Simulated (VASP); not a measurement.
# Gap of CuI (Marshite), level by level, part 2 of 6

Wanted: bands and gap of CuI (Marshite) from one functional after another. LASPH is on for some levels and off for others; the table marks which. The start is a cell from a database of measured crystal structures.

VASP 6.6.1, plane waves and PAW; the level of theory is named at each step.

Still holding for the runs below: Spin-orbit coupling is off here; with elements this heavy it splits and shifts levels by tenths of an eV or more.

So far, least gap on mesh and path (eV): step 2 (bands, level LDA, k 4×4×4) 0.978; step 3 (bands, level PBE, k 4×4×4) 1.14.

The database entry behind the starting cell differs from later determinations by our own check (about 0.15 % long (mineral sample)), so it need not match the best structure at ambient conditions.

### 4. Bands with r2SCAN, k 4×4×4

This step: r2SCAN; plane waves and PAW (Cu, I) (VASP 6.6.1).

r2SCAN adds the kinetic-energy density, costs more than a GGA and is run with LASPH.

Contents of INCAR:

```
SYSTEM = CuI
PREC = Accurate
ENCUT = 400
EDIFF = 1E-06
NELM = 100
ISMEAR = 0
SIGMA = 0.02
LREAL = .FALSE.
ALGO = Normal
METAGGA = R2SCAN
LASPH = .TRUE.
NBANDS = 21
LORBIT = 11
LWAVE = .FALSE.
LCHARG = .FALSE.
KPAR = 4
```

Contents of POSCAR:

```
CuI
1.0
    0.0000000000      3.0315000000      3.0315000000
    3.0315000000      0.0000000000      3.0315000000
    3.0315000000      3.0315000000      0.0000000000
Cu I
1 1
Direct
    0.2500000000      0.2500000000      0.2500000000
    0.0000000000      0.0000000000      0.0000000000
```

Contents of KPOINTS:

```
Automatic mesh
0
Gamma
4 4 4
0 0 0
```

Contents of KPOINTS_OPT:

```
Line mode
16
Line-mode
Reciprocal
  0.00000000   0.00000000   0.00000000 GAMMA
  0.50000000   0.00000000   0.50000000 X

  0.50000000   0.00000000   0.50000000 X
  0.50000000   0.25000000   0.75000000 W

  0.50000000   0.25000000   0.75000000 W
  0.37500000   0.37500000   0.75000000 K

  0.37500000   0.37500000   0.75000000 K
  0.00000000   0.00000000   0.00000000 GAMMA

  0.00000000   0.00000000   0.00000000 GAMMA
  0.50000000   0.50000000   0.50000000 L

  0.50000000   0.50000000   0.50000000 L
  0.62500000   0.25000000   0.62500000 U

  0.62500000   0.25000000   0.62500000 U
  0.50000000   0.25000000   0.75000000 W

  0.50000000   0.25000000   0.75000000 W
  0.50000000   0.50000000   0.50000000 L

  0.50000000   0.50000000   0.50000000 L
  0.37500000   0.37500000   0.75000000 K

  0.62500000   0.25000000   0.62500000 U
  0.50000000   0.00000000   0.50000000 X
```

PAW data sets: Cu and I (PBE family, release 64).

Launch:

```sh
$ mpirun -np 4 vasp_std
```

Numbers of over 12 decimals in the logs are rounded to 6 here.

Output:

```text
[banner, memory and clock lines left out]
running    4 mpi-ranks, on    1 nodes
[...]
[... a notice as in an earlier step ...]

 LDA part: xc-table for (None), standard interpolation
 POSCAR, INCAR and KPOINTS ok, starting setup
[...]
entering main loop
       N       E                     dE             d eps       ncg     rms          rms(c)
DAV:   1     0.636130563962E+02    0.63613E+02   -0.61478E+03   336   0.757E+02
DAV:   2    -0.313117354997E+02   -0.94925E+02   -0.83824E+02   356   0.189E+02
DAV:   3    -0.388551451765E+02   -0.75434E+01   -0.74030E+01   409   0.577E+01
DAV:   4    -0.390417364501E+02   -0.18659E+00   -0.18637E+00   409   0.805E+00
[...]
DAV:  14    -0.357599475580E+02   -0.21558E-05   -0.29569E-06   406   0.109E-02    0.790E-03
DAV:  15    -0.357599493666E+02   -0.18087E-05   -0.37637E-07   299   0.896E-03    0.340E-03
DAV:  16    -0.357599487395E+02    0.62711E-06   -0.44137E-07   233   0.127E-02
   1 F= -.35759949E+02 E0= -.35759949E+02  d E =-.417854E-38
 Start KPOINTS_OPT (optional k-point list driver)
k-point batch [1-8\160]
       N       E                     dE             ncg
DAV:   1     0.102159863044E+04    0.97665E+02      341
DAV:   2     0.188705453571E+03   -0.83289E+03      356
DAV:   3     0.120458223458E+03   -0.68247E+02      381
DAV:   4     0.118549262453E+03   -0.19090E+01      409
DAV:   5     0.118465699776E+03   -0.83563E-01      494
DAV:   6     0.118464059591E+03   -0.16402E-02      433
DAV:   7     0.118464032808E+03   -0.26783E-04      510
DAV:   8     0.118464032688E+03   -0.11982E-06      291
[...]
k-point batch [153-160\160]
       N       E                     dE             ncg
DAV:   1     0.869374019383E+03   -0.36623E+04      341
DAV:   2     0.110654087688E+03   -0.75872E+03      361
DAV:   3     0.436401029932E+02   -0.67014E+02      443
DAV:   4     0.420808792710E+02   -0.15592E+01      422
DAV:   5     0.420085709994E+02   -0.72308E-01      499
DAV:   6     0.420077743816E+02   -0.79662E-03      441
DAV:   7     0.420077659529E+02   -0.84288E-05      494
DAV:   8     0.420077658881E+02   -0.64781E-07      358
```

Wall time 30 s (4 MPI ranks of Intel Xeon 6975P-C (Granite Rapids), shared host); peak memory 0.63 GiB; 1.9 min of CPU time.

Parts of OUTCAR (step 4):

```text
  Total       -0.3121161     -0.3121161     -0.3121161     -0.0000000     -0.0000000     -0.0000000
  in kB       -8.9747851     -8.9747851     -8.9747851     -0.0000000     -0.0000000     -0.0000000
  external PRESSURE =      -8.9747851 kB  Pullay stress =       0.0000000 kB

 POSITION                                       TOTAL-FORCE (eV/Angst)
 -----------------------------------------------------------------------------------
      1.51575      1.51575      1.51575         0.000000      0.000000      0.000000
      0.00000      0.00000      0.00000        -0.000000     -0.000000     -0.000000
 -----------------------------------------------------------------------------------
    total drift:                               -0.000004     -0.000004     -0.000004

  FREE ENERGIE OF THE ION-ELECTRON SYSTEM (eV)
  ---------------------------------------------------
  free  energy   TOTEN  =       -35.7599487395 eV

  energy  without entropy=      -35.7599487395  energy(sigma->0) =      -35.75994874

[... 2 parts as in an earlier step ...]

[... 1 further part left out ...]
[key lines of the parts left out:]
E-fermi :   4.4492
```

The PAW data sets were made with PBE, which is usual practice but a small mismatch for other functionals.

Electronic bands along the path, in eV, zero at the valence-band top; v1 is the highest filled band, c1 the lowest empty one:

```
    point     v4     v3     v2     v1    c1    c2    c3     c4
        Γ  -1.83   0.00   0.00   0.00  1.61  5.24  5.24   5.24
        X  -1.76  -1.74  -1.50  -1.50  2.93  3.18  9.79  10.40
        W  -1.90  -1.75  -1.59  -1.25  4.86  4.89  6.49   6.69
        K  -1.81  -1.70  -1.49  -1.25  3.37  4.93  7.94   8.30
        Γ  -1.83   0.00   0.00   0.00  1.61  5.24  5.24   5.24
        L  -1.81  -1.77  -0.71  -0.71  2.54  5.74  5.74   7.71
        U  -1.81  -1.70  -1.49  -1.25  3.37  4.93  7.94   8.30
        W  -1.90  -1.75  -1.59  -1.25  4.86  4.89  6.49   6.69
        L  -1.81  -1.77  -0.71  -0.71  2.54  5.74  5.74   7.71
        K  -1.81  -1.70  -1.49  -1.25  3.37  4.93  7.94   8.30
jump to U  -1.81  -1.70  -1.49  -1.25  3.37  4.93  7.94   8.30
        X  -1.76  -1.74  -1.50  -1.50  2.93  3.18  9.79  10.40
```

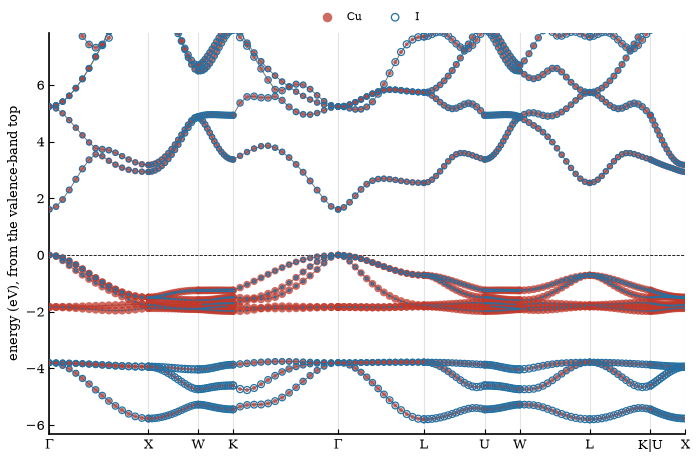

Electronic bands along the path; dots are coloured as in the legend, and their area grows with the weight.

The gap is 1.61 eV, direct at Γ. Against LDA that is +0.63 eV; this run took 3.8 times the core time.

### 5. Bands with TB-mBJ, k 4×4×4

This step: TB-mBJ; plane waves and PAW (Cu, I) (VASP 6.6.1).

TB-mBJ is a local potential fitted to gaps: it costs far less than a hybrid but gives no energy.

INCAR: that of step 4 with these lines changed.

```diff
@@ -4,3 +4,3 @@
 EDIFF = 1E-06
-NELM = 100
+NELM = 150
 ISMEAR = 0
@@ -9,3 +9,3 @@
 ALGO = Normal
-METAGGA = R2SCAN
+METAGGA = MBJ
 LASPH = .TRUE.
```

POSCAR is that of step 4.

KPOINTS is that of step 4.

KPOINTS_OPT is that of step 4.

Launch:

```sh
$ mpirun -np 4 vasp_std
```

Output:

```text
[... set-up lines as in an earlier step ...]
 entering main loop
       N       E                     dE             d eps       ncg     rms          rms(c)
DAV:   1     0.527103584256E+03    0.52710E+03   -0.60264E+03   336   0.737E+02
DAV:   2     0.437491068981E+03   -0.89613E+02   -0.79488E+02   356   0.180E+02
DAV:   3     0.430345361223E+03   -0.71457E+01   -0.69825E+01   412   0.549E+01
DAV:   4     0.430189059138E+03   -0.15630E+00   -0.15606E+00   396   0.715E+00
[...]
DAV:  57     0.433303275930E+03    0.30177E-05   -0.15650E-11   213   0.354E-05    0.436E-05
DAV:  58     0.433303278835E+03    0.29049E-05   -0.16570E-11   213   0.333E-05    0.340E-05
DAV:  59     0.433303278877E+03    0.42131E-07   -0.14039E-12   213   0.168E-05
   1 F= 0.43330328E+03 E0= 0.43330328E+03  d E =-.154447E-12
 Start KPOINTS_OPT (optional k-point list driver)
k-point batch [1-8\160]
       N       E                     dE             ncg
DAV:   1     0.115377816708E+04    0.22984E+03      346
DAV:   2     0.334857434447E+03   -0.81892E+03      366
DAV:   3     0.267417574692E+03   -0.67440E+02      376
DAV:   4     0.265732209271E+03   -0.16854E+01      411
DAV:   5     0.265677508554E+03   -0.54701E-01      417
DAV:   6     0.265674780222E+03   -0.27283E-02      443
DAV:   7     0.265674621933E+03   -0.15829E-03      457
DAV:   8     0.265674615346E+03   -0.65873E-05      339
DAV:   9     0.265674615028E+03   -0.31822E-06      278
[...]
k-point batch [153-160\160]
       N       E                     dE             ncg
DAV:   1     0.102089387587E+04   -0.35108E+04      341
DAV:   2     0.264786324094E+03   -0.75611E+03      354
DAV:   3     0.200582386585E+03   -0.64204E+02      446
DAV:   4     0.199335654149E+03   -0.12467E+01      422
DAV:   5     0.199298645382E+03   -0.37009E-01      457
DAV:   6     0.199296847920E+03   -0.17975E-02      449
DAV:   7     0.199296789304E+03   -0.58617E-04      458
DAV:   8     0.199296789159E+03   -0.14499E-06      307
```

The job ended after 24 s (4 MPI ranks; peak memory 0.64 GiB).

OUTCAR, selected parts (step 5):

```text
  Total      -63.6405975    -63.6405975    -63.6405975      0.0000000      0.0000000     -0.0000000
  in kB    -1829.9621931  -1829.9621931  -1829.9621931      0.0000000      0.0000000     -0.0000000
  external PRESSURE =   -1829.9621931 kB  Pullay stress =       0.0000000 kB

 POSITION                                       TOTAL-FORCE (eV/Angst)
 -----------------------------------------------------------------------------------
      1.51575      1.51575      1.51575        -0.000000     -0.000000     -0.000000
      0.00000      0.00000      0.00000         0.000000      0.000000      0.000000
 -----------------------------------------------------------------------------------
    total drift:                               -0.000675     -0.000675     -0.000675

  FREE ENERGIE OF THE ION-ELECTRON SYSTEM (eV)
  ---------------------------------------------------
  free  energy   TOTEN  =       433.3032788772 eV

  energy  without entropy=      433.3032788772  energy(sigma->0) =      433.30327888

[... 2 parts as in an earlier step ...]

[... 1 further part left out ...]
[key lines of the parts left out:]
E-fermi :   5.2128
```

This functional is a potential without an energy, so its energies, forces and stress mean nothing and are not read.

Electronic bands along the path, in eV, zero at the valence-band top; v1 is the highest filled band, c1 the lowest empty one:

```
    point     v4     v3     v2     v1    c1    c2    c3     c4
        Γ  -1.47   0.00   0.00   0.00  2.20  5.30  5.30   5.31
        X  -1.38  -1.38  -1.21  -1.21  3.23  3.46  9.86  10.39
        W  -1.54  -1.38  -1.27  -0.96  4.95  5.03  6.58   6.69
        K  -1.45  -1.36  -1.16  -0.99  3.64  5.05  7.89   8.11
        Γ  -1.47   0.00   0.00   0.00  2.20  5.30  5.30   5.31
        L  -1.45  -1.43  -0.58  -0.58  2.95  5.71  5.71   8.13
        U  -1.45  -1.36  -1.16  -0.99  3.64  5.05  7.89   8.11
        W  -1.54  -1.38  -1.27  -0.96  4.95  5.03  6.58   6.69
        L  -1.45  -1.43  -0.58  -0.58  2.95  5.71  5.71   8.13
        K  -1.45  -1.36  -1.16  -0.99  3.64  5.05  7.89   8.11
jump to U  -1.45  -1.36  -1.16  -0.99  3.64  5.05  7.89   8.11
        X  -1.38  -1.38  -1.21  -1.21  3.23  3.46  9.86  10.39
```

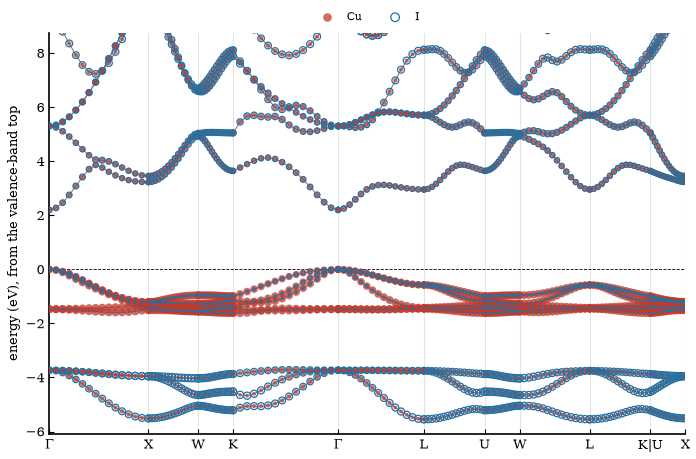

Electronic bands along the path; dots are coloured as in the legend, and their area grows with the weight.

The gap is 2.20 eV, direct at Γ. Against LDA that is +1.22 eV; this run took 3 times the core time.

### 6. Bands with BLYP, k 4×4×4

This step: BLYP; plane waves and PAW (Cu, I) (VASP 6.6.1).

BLYP comes from molecular chemistry and underbinds dense solids.

Contents of INCAR:

```
SYSTEM = CuI
PREC = Accurate
ENCUT = 400
EDIFF = 1E-06
NELM = 100
ISMEAR = 0
SIGMA = 0.02
LREAL = .FALSE.
ALGO = Normal
GGA = B5
ALDAX = 1
AGGAX = 1
AGGAC = 1
ALDAC = 0
NBANDS = 21
LORBIT = 11
LWAVE = .FALSE.
LCHARG = .FALSE.
KPAR = 4
```

POSCAR is that of step 5.

KPOINTS is that of step 5.

KPOINTS_OPT is that of step 5.

Launch:

```sh
$ mpirun -np 4 vasp_std
```

Output:

```text
[banner, memory and clock lines left out]
running    4 mpi-ranks, on    1 nodes
[...]
[... a notice as in an earlier step ...]

 LDA part: xc-table for (Slater(with rela. corr.)+VWN5), standard interpolation
 POSCAR, INCAR and KPOINTS ok, starting setup
[...]
entering main loop
       N       E                     dE             d eps       ncg     rms          rms(c)
DAV:   1     0.970679786106E+02    0.97068E+02   -0.60111E+03   336   0.741E+02
DAV:   2     0.308872281702E+01   -0.93979E+02   -0.82934E+02   356   0.186E+02
DAV:   3    -0.456378897513E+01   -0.76525E+01   -0.75145E+01   404   0.573E+01
DAV:   4    -0.476606712778E+01   -0.20228E+00   -0.20202E+00   409   0.842E+00
[...]
DAV:  10    -0.456522132560E+01   -0.97476E-04   -0.28562E-04   414   0.102E-01    0.162E-02
DAV:  11    -0.456522298157E+01   -0.16560E-05   -0.16418E-05   481   0.748E-02    0.638E-03
DAV:  12    -0.456522319801E+01   -0.21645E-06   -0.37171E-06   422   0.322E-02
   1 F= -.45652232E+01 E0= -.45652232E+01  d E =-.526699E-24
 Start KPOINTS_OPT (optional k-point list driver)
k-point batch [1-8\160]
       N       E                     dE             ncg
DAV:   1     0.108952349629E+04    0.16559E+03      341
DAV:   2     0.280409226106E+03   -0.80911E+03      356
DAV:   3     0.213414091536E+03   -0.66995E+02      381
DAV:   4     0.211454802469E+03   -0.19593E+01      409
DAV:   5     0.211366342187E+03   -0.88460E-01      491
DAV:   6     0.211363860893E+03   -0.24813E-02      454
DAV:   7     0.211363821505E+03   -0.39389E-04      499
DAV:   8     0.211363821305E+03   -0.19965E-06      294
[...]
k-point batch [153-160\160]
       N       E                     dE             ncg
DAV:   1     0.944280916586E+03   -0.35874E+04      341
DAV:   2     0.204381890704E+03   -0.73990E+03      361
DAV:   3     0.138429713621E+03   -0.65952E+02      448
DAV:   4     0.136860730280E+03   -0.15690E+01      409
DAV:   5     0.136787226944E+03   -0.73503E-01      507
DAV:   6     0.136785961818E+03   -0.12651E-02      415
DAV:   7     0.136785913365E+03   -0.48453E-04      513
DAV:   8     0.136785913184E+03   -0.18078E-06      345
```

Run time: 10 s. Hardware: 4 MPI ranks; peak memory 0.58 GiB.

OUTCAR, selected parts (step 6):

```text
  Total        1.2747652      1.2747652      1.2747652     -0.0000000      0.0000000      0.0000000
  in kB       36.6554089     36.6554089     36.6554089     -0.0000000      0.0000000      0.0000000
  external PRESSURE =      36.6554089 kB  Pullay stress =       0.0000000 kB

 POSITION                                       TOTAL-FORCE (eV/Angst)
 -----------------------------------------------------------------------------------
      1.51575      1.51575      1.51575        -0.000000      0.000000      0.000000
      0.00000      0.00000      0.00000         0.000000     -0.000000     -0.000000
 -----------------------------------------------------------------------------------
    total drift:                               -0.000002     -0.000002     -0.000002

  FREE ENERGIE OF THE ION-ELECTRON SYSTEM (eV)
  ---------------------------------------------------
  free  energy   TOTEN  =        -4.5652231980 eV

  energy  without entropy=       -4.5652231980  energy(sigma->0) =       -4.56522320

[... 2 parts as in an earlier step ...]

[... 1 further part left out ...]
[key lines of the parts left out:]
E-fermi :   4.9403
```

At this level the cell is under a pressure of 3.7 GPa, so at these settings it is away from equilibrium.

The electronic bands at the labelled points (eV, zero at the valence-band top; v1 is the highest filled band, c1 the lowest empty one):

```
    point     v4     v3     v2     v1    c1    c2    c3    c4
        Γ  -1.88   0.00   0.00   0.00  1.21  4.97  4.97  4.97
        X  -1.82  -1.80  -1.52  -1.52  2.88  2.96  9.30  9.81
        W  -1.91  -1.80  -1.64  -1.28  4.49  4.81  6.13  6.53
        K  -1.86  -1.74  -1.54  -1.26  3.20  4.71  7.66  7.92
        Γ  -1.88   0.00   0.00   0.00  1.21  4.97  4.97  4.97
        L  -1.86  -1.81  -0.71  -0.71  2.21  5.52  5.52  7.61
        U  -1.86  -1.74  -1.54  -1.26  3.20  4.71  7.66  7.92
        W  -1.91  -1.80  -1.64  -1.28  4.49  4.81  6.13  6.53
        L  -1.86  -1.81  -0.71  -0.71  2.21  5.52  5.52  7.61
        K  -1.86  -1.74  -1.54  -1.26  3.20  4.71  7.66  7.92
jump to U  -1.86  -1.74  -1.54  -1.26  3.20  4.71  7.66  7.92
        X  -1.82  -1.80  -1.52  -1.52  2.88  2.96  9.30  9.81
```

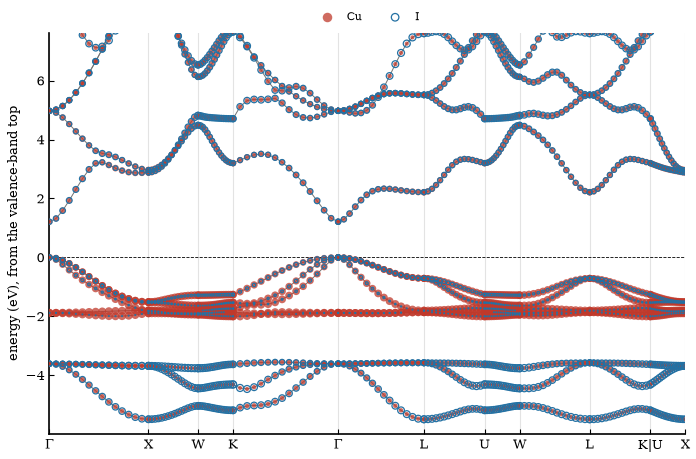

Electronic bands along the path; dots are coloured as in the legend, and their area grows with the weight.

The gap is 1.21 eV, direct at Γ. Against LDA that is +0.23 eV; this run took 1.3 times the core time.

### 7. Starting orbitals for the hybrid with PBE, k 4×4×4

This step: PBE; plane waves and PAW (Cu, I) (VASP 6.6.1).

A hybrid converges badly from random orbitals, so a cheap semilocal run writes a WAVECAR on the same mesh first.

Contents of INCAR:

```
SYSTEM = CuI
PREC = Accurate
ENCUT = 400
EDIFF = 1E-05
NELM = 100
ISMEAR = 0
SIGMA = 0.02
LREAL = .FALSE.
ALGO = Normal
GGA = PE
NBANDS = 15
LORBIT = 11
LWAVE = .TRUE.
LCHARG = .FALSE.
KPAR = 4
```

POSCAR is that of step 6.

KPOINTS is that of step 6.

Launch:

```sh
$ mpirun -np 4 vasp_std
```

Output:

```text
[... set-up lines as in an earlier step ...]
 entering main loop
       N       E                     dE             d eps       ncg     rms          rms(c)
DAV:   1     0.874507150906E+02    0.87451E+02   -0.63532E+03   240   0.102E+03
DAV:   2    -0.690660728592E+00   -0.88141E+02   -0.81493E+02   254   0.219E+02
DAV:   3    -0.561035515057E+01   -0.49197E+01   -0.48391E+01   310   0.584E+01
DAV:   4    -0.573681019113E+01   -0.12646E+00   -0.12638E+00   332   0.879E+00
DAV:   5    -0.574246799676E+01   -0.56578E-02   -0.56576E-02   349   0.201E+00    0.498E+00
DAV:   6    -0.566483476995E+01    0.77633E-01   -0.27829E+00   275   0.454E+01    0.334E+00
DAV:   7    -0.552721889270E+01    0.13762E+00   -0.66210E-01   289   0.268E+01    0.164E+00
DAV:   8    -0.552919360162E+01   -0.19747E-02   -0.37735E-02   386   0.277E+00    0.423E-01
DAV:   9    -0.552700228947E+01    0.21913E-02   -0.92085E-03   310   0.287E+00    0.128E-01
DAV:  10    -0.552721222938E+01   -0.20994E-03   -0.67370E-04   268   0.164E-01    0.351E-02
DAV:  11    -0.552721857012E+01   -0.63407E-05   -0.15933E-04   317   0.350E-01    0.302E-02
DAV:  12    -0.552721656082E+01    0.20093E-05   -0.62421E-06   183   0.588E-02
   1 F= -.55272166E+01 E0= -.55272166E+01  d E =-.209155E-14
 writing wavefunctions
```

It took 1.8 s on 4 MPI ranks; peak memory 0.54 GiB.

Parts of OUTCAR (step 7):

```text
   k-points           NKPTS =      8   k-points in BZ     NKDIM =      8   number of bands    NBANDS=     15

   NELECT =      18.0000    total number of electrons

 E-fermi :   4.5463

 k-point     1 :       0.0000    0.0000    0.0000
  band No.  band energies     occupation
    ...
      5       2.5847      2.00000
      6       2.5847      2.00000
      7       4.4438      2.00000
      8       4.4438      2.00000
      9       4.4438      2.00000
     10       5.5813      0.00000
     11       9.3070      0.00000
     12       9.3070      0.00000
     13       9.3070      0.00000
     14      12.6184      0.00000
    ...

  Total        0.2670618      0.2670618      0.2670618     -0.0000000      0.0000000     -0.0000000
  in kB        7.6792640      7.6792640      7.6792640     -0.0000000      0.0000000     -0.0000000
  external PRESSURE =       7.6792640 kB  Pullay stress =       0.0000000 kB

 POSITION                                       TOTAL-FORCE (eV/Angst)
 -----------------------------------------------------------------------------------
      1.51575      1.51575      1.51575        -0.000000     -0.000000     -0.000000
      0.00000      0.00000      0.00000         0.000000      0.000000      0.000000
 -----------------------------------------------------------------------------------
    total drift:                                0.000004      0.000004      0.000005

  FREE ENERGIE OF THE ION-ELECTRON SYSTEM (eV)
  ---------------------------------------------------
  free  energy   TOTEN  =        -5.5272165608 eV

  energy  without entropy=       -5.5272165608  energy(sigma->0) =       -5.52721656

[... 8 parts as in an earlier step ...]

[... 8 further parts left out ...]
```

The gap is read on the k-mesh alone, so it is an upper bound where the band edges lie off the mesh.

A gap read on the k-mesh alone can miss the band edges.

This step gave:

```yaml
bands: 15
free_energy_toten: -5.527 eV
fermi_energy: 4.546 eV
pressure: 0.7679 GPa
gap_on_the_k_mesh: 1.137 eV
least_direct_gap_on_the_k_mesh: 1.137 eV
```

[end of part 2 of 6]

[Lines on the potential files, build, host, timing and source positions are cut from VASP's logs without a mark.]

[Logs are printed without paths, hosts, clocks, repeated set-up lines and the standing remarks that a program may print on its own settings, such as how far it seeks lower states.]

[Hosts, paths, dates, database ids (printed as entryN), source tags and the programs' standing remarks are cut or masked in the printed files.]

[A measured line is paired with the nearest computed mode of its activity, which favours agreement.]

[In band tables of VASP the shares of atoms and orbitals are scaled to a sum of 1 inside the atoms' spheres.]
